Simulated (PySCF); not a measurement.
NMR shielding calculation of C$_{3}$H$_{8}$OSeSi

- system: C$_{3}$H$_{8}$OSeSi, SMILES CC(=O)C[SiH2][SeH]
- method: GIAO B97-D/def2-SVP NMR shielding, non-relativistic, gas phase (PySCF 2.14.0)

The geometry comes from this level: GFN2-xTB. Figures and captions count atoms from 1; the log counts them from 0 in places.

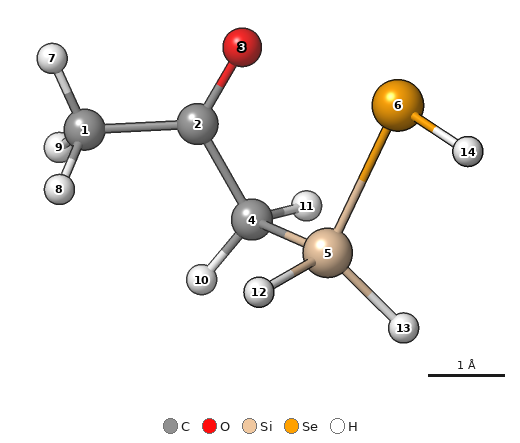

**Figure 1.** The structure (ball-and-stick view, seen at a tilt; atoms are numbered from 1 in the order of the input). Bond lengths as drawn: C–C 1.49 to 1.50 Å, C–H 1.09 Å, C–O 1.21 Å, C–Si 1.92 Å, H–Se 1.45 Å, H–Si 1.46 to 1.47 Å and Se–Si 2.26 Å.

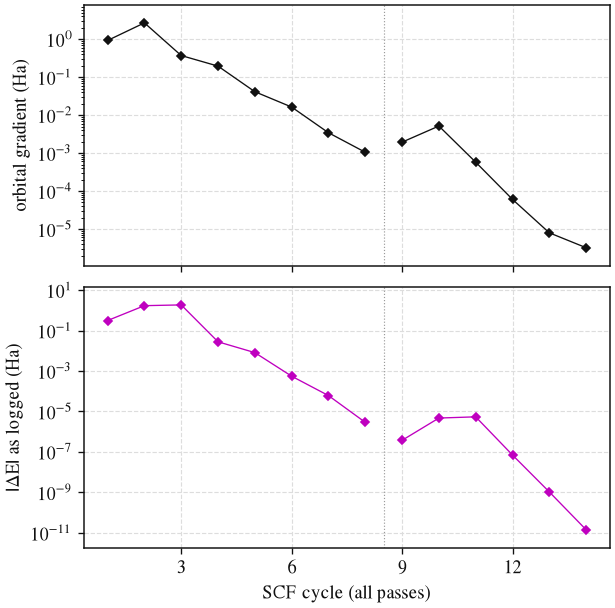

**Figure 2.** Convergence of the self-consistent field: orbital gradient and size of the energy change against the SCF cycle. The dotted line marks the change from a coarse to the final integration grid. The first 8 cycles use a coarse grid, the final grid takes over at cycle 9, and the field converges after 14 cycles in all.

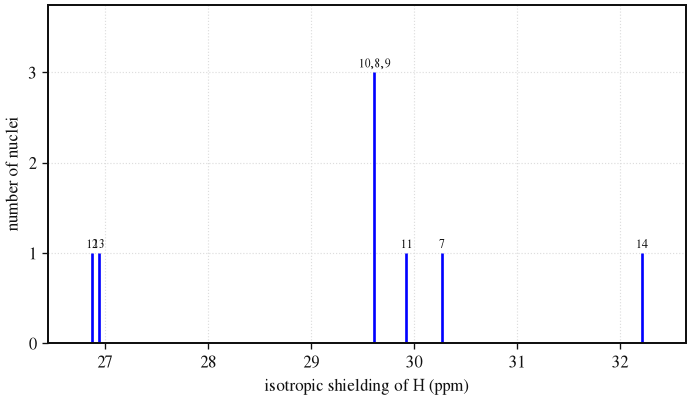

**Figure 3.** Isotropic shieldings of the hydrogen nuclei in this fixed geometry, labelled by atom number; shielding grows to the right, so chemical shift grows to the left. The least shielded is H12 (26.9 ppm), the most shielded H14 (32.2 ppm).

These pictures come from the run below.

Input:
```
{"job": {"xc": "B97-D", "basis": "def2-SVP", "kind": "nmr", "pop": false}, "charge": 0, "multiplicity": 1}
C     -2.092902     0.672613    -0.199421
C     -0.824936     0.049556    -0.718151
O     -0.338593     0.360786    -1.782401
C     -0.170638    -0.945576     0.177511
Si     1.553801    -0.245564     0.632259
Se     2.361493     0.520307    -1.332662
H     -2.439304     1.447415    -0.878252
H     -1.912234     1.097725     0.785882
H     -2.860379    -0.093292    -0.101874
H     -0.771258    -1.174367     1.052610
H      0.005914    -1.860981    -0.386080
H      1.390091     0.826758     1.619772
H      2.380604    -1.321363     1.176475
H      3.717663     0.665510    -0.839048
```

The first line tells a small driver script what to run in PySCF; the rest is the geometry in Å.

Run as:
```bash
OMP_NUM_THREADS=1 python <driver script> task.json out
```

Output:
```
coarse grid: 54240 points
cycle   1  E = -2885.7811497418  dE = -3.112e-01  |g| = 9.202e-01  |ddm| = 3.861e+00
cycle   2  E = -2884.0914665447  dE =  1.690e+00  |g| = 2.673e+00  |ddm| = 7.394e+00
cycle   3  E = -2885.9351851625  dE = -1.844e+00  |g| = 3.691e-01  |ddm| = 6.965e+00
cycle   4  E = -2885.9628162311  dE = -2.763e-02  |g| = 1.943e-01  |ddm| = 6.762e-01
cycle   5  E = -2885.9708909881  dE = -8.075e-03  |g| = 4.120e-02  |ddm| = 2.042e-01
cycle   6  E = -2885.9714418411  dE = -5.509e-04  |g| = 1.626e-02  |ddm| = 8.132e-02
cycle   7  E = -2885.9715025460  dE = -6.070e-05  |g| = 3.429e-03  |ddm| = 1.773e-02
cycle   8  E = -2885.9715054276  dE = -2.882e-06  |g| = 1.050e-03  |ddm| = 5.838e-03
final grid: 112808 points
cycle   9  E = -2885.9715845283  dE =  3.724e-07  |g| = 1.938e-03  |ddm| = 4.792e-03
cycle  10  E = -2885.9715798280  dE =  4.700e-06  |g| = 5.148e-03  |ddm| = 6.579e-03
cycle  11  E = -2885.9715852251  dE = -5.397e-06  |g| = 5.756e-04  |ddm| = 5.225e-03
cycle  12  E = -2885.9715852950  dE = -6.981e-08  |g| = 6.032e-05  |ddm| = 7.847e-04
cycle  13  E = -2885.9715852960  dE = -1.045e-09  |g| = 7.960e-06  |ddm| = 9.453e-05
cycle  14  E = -2885.9715852960  dE = -1.410e-11  |g| = 3.225e-06  |ddm| = 1.488e-05
converged SCF energy = -2885.9715852960

GIAO shielding tensors (ppm)
atom      isotropic    diamagn.    paramagn.     s11        s22        s33       span
  0 C      160.455     251.426     -90.972    140.049    146.207    195.107     55.058
  1 C       -3.456     254.593    -258.050    -64.218    -53.645    107.495    171.713
  2 O     -246.482     396.261    -642.744   -765.108   -313.144    338.805   1103.913
  3 C      162.994     254.882     -91.888    146.506    156.815    185.662     39.157
  4 Si     430.175     881.338    -451.164    385.387    416.063    489.075    103.688
  5 Se    2243.548    2999.853    -756.305   2012.477   2051.740   2666.426    653.949
  6 H       30.276      29.452       0.824     27.121     28.487     35.219      8.098
  7 H       29.607      32.415      -2.808     26.952     29.776     32.092      5.140
  8 H       29.637      29.339       0.298     26.622     29.069     33.221      6.599
  9 H       29.603      33.774      -4.171     25.969     29.449     33.390      7.421
 10 H       29.926      31.515      -1.589     26.222     28.380     35.177      8.955
 11 H       26.874      30.986      -4.112     22.703     24.861     33.058     10.355
 12 H       26.939      29.780      -2.841     22.945     25.034     32.838      9.893
 13 H       32.211      29.244       2.967     21.995     26.262     48.376     26.381
```

Results in brief:

- outcome: converged
- total energy: −2885.971585 hartree
- HOMO: −5.37 eV
- LUMO: −1.59 eV
- dipole moment: 3.25 D
- isotropic shielding, C: −3.5 to 163.0 ppm
- isotropic shielding, O: −246.5 ppm
- isotropic shielding, Si: 430.2 ppm
- isotropic shielding, Se: 2243.5 ppm
- isotropic shielding, H: 26.9 to 32.2 ppm
- hardware: 1 CPU thread, shared host
- wall time: 23 s
- peak memory: 0.7 GiB

Notes:

Spin–orbit coupling is left out, which matters for the heavy atoms.

Hardware used: one thread of Arm Neoverse V1. The machine was shared with other jobs.
